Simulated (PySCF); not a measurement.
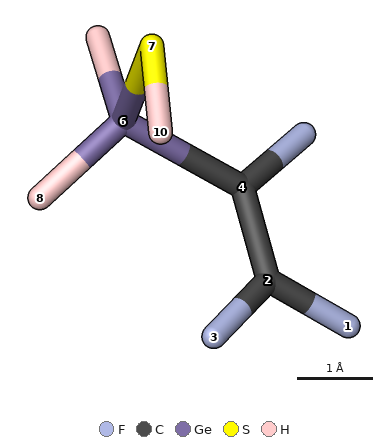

Figure 1. The input geometry (stick view, seen at an oblique angle; atoms are numbered from 1 in the order of the input). Sticks mark near contacts.

# Core-level calculation, with input and output: C2H3F3GeS

C2H3F3GeS, SMILES FC(F)=[C](F)[GeH2][SH], computed with delta-SCF UKS PBE, pcX-2 on the ionised atom, pcseg-1 elsewhere, spin-free X2C (PySCF 2.14.0).

Figures and captions count atoms from 1; the log counts them from 0 in places.

**The input**
```
{"job": {"kind": "xps", "xc": "PBE"}, "charge": 0, "multiplicity": 1}
F     -2.321391    -1.851851     0.083724
C     -1.372053    -0.992423     0.334889
F     -1.007715    -1.020601     1.596321
C     -0.804440    -0.173501    -0.554234
F     -1.224075    -0.234865    -1.824985
Ge     0.636590     1.070719    -0.136881
S      2.628130     0.098696    -0.354298
H      0.450864     1.592083     1.294308
H      0.600945     2.182593    -1.188959
H      2.463822    -0.691791     0.729148
```

The first line tells a small driver script what to run in PySCF; the rest is the geometry in Å.

Hardware: 1 CPU thread, shared host.

Command:
```bash
OMP_NUM_THREADS=1 python <driver script> task.json out
```

**Log**
```
ground state, core basis on atom 0 (F), 161 functions
  cycle   1  E = -2869.99495205  |g| = 6.98e-01
  cycle   2  E = -2869.68396128  |g| = 1.45e+00
  cycle   3  E = -2870.07659349  |g| = 2.12e-01
  cycle   4  E = -2870.08413176  |g| = 1.07e-01
  cycle   5  E = -2870.08628118  |g| = 3.96e-02
  cycle   6  E = -2870.08662521  |g| = 1.29e-02
  cycle   7  E = -2870.08666371  |g| = 2.71e-03
  cycle   8  E = -2870.08666667  |g| = 6.08e-04
  cycle   9  E = -2870.08666731  |g| = 2.76e-04
  E(ground) = -2870.08975645 Eh
hole in F 1s of atom 0
  cycle   1  E = -2843.70241630  |g| = 2.61e+00
[... 110 cycles left out ...]
  cycle   3  E = -2862.42012225  |g| = 1.44e+00
  cycle   4  E = -2863.92172071  |g| = 2.84e-01
  cycle   5  E = -2863.92819589  |g| = 3.14e-01
  cycle   6  E = -2863.96714373  |g| = 7.34e-02
  cycle   7  E = -2863.96783337  |g| = 6.24e-02
  cycle   8  E = -2863.96965705  |g| = 1.51e-02
  cycle   9  E = -2863.96976468  |g| = 4.14e-03
  cycle  10  E = -2863.96977537  |g| = 1.36e-03
  cycle  11  E = -2863.96977271  |g| = 5.68e-04
  cycle  12  E = -2863.96977385  |g| = 1.28e-04
  E(ion) = -2863.97354700 Eh   <S^2> = 0.7513   hole on atom = 1.001   binding energy = 168.733 eV
  2p3/2 = 168.462 eV   2p1/2 = 169.703 eV
```

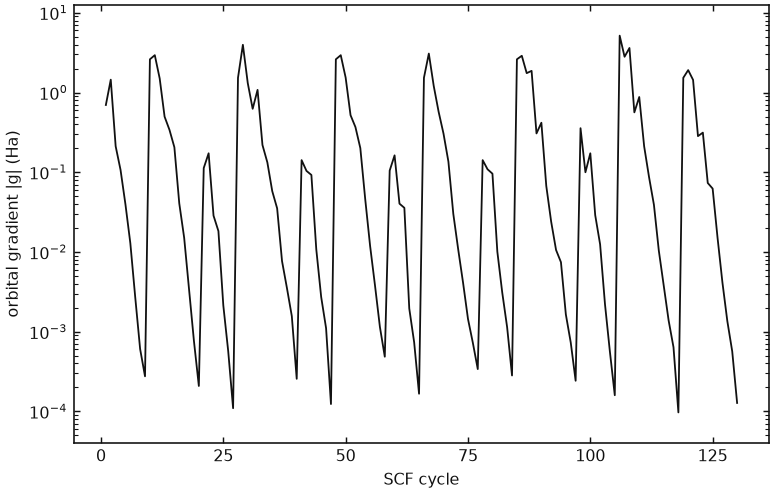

Figure 2. Convergence of the self-consistent field: orbital gradient |g| against the SCF cycle. All cycles printed in the log are drawn one after another.

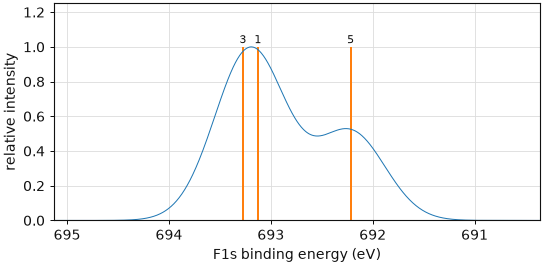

Figure 3. F1s binding energies by ΔSCF of the atoms computed, labelled by atom number, with a Gaussian envelope of 0.8 eV full width. They run from 692.22 eV (atom 5) to 693.27 eV (atom 3).

**Key numbers**

- outcome: converged
- wall time: 56 s
- peak memory: 0.58 GiB

Hardware: one thread of Arm Neoverse N1. The machine was shared with other jobs.
